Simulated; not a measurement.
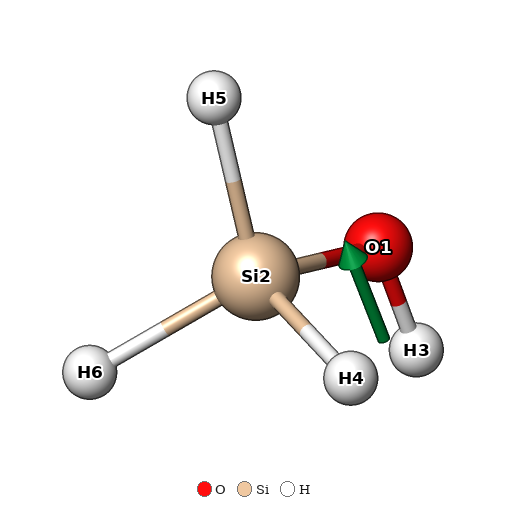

The arrows show one normal mode. Harmonic vibrations computed with RKS PBE0-D4/def2-TZVP at a stationary point of the same level.

Q: Describe the motion.

A: Mostly O–H stretching.

Q: Estimate its harmonic wavenumber.

A: 3932 cm⁻¹; it is mode 12 of 12 counted from the lowest.

Cost: the PBE0-D4/def2-TZVP vibrational analysis behind this (6 atoms in its input) took 14 s (wall time) on 4 threads of AMD EPYC 7R13. The host was shared, so the time is rough. The program was a development build.
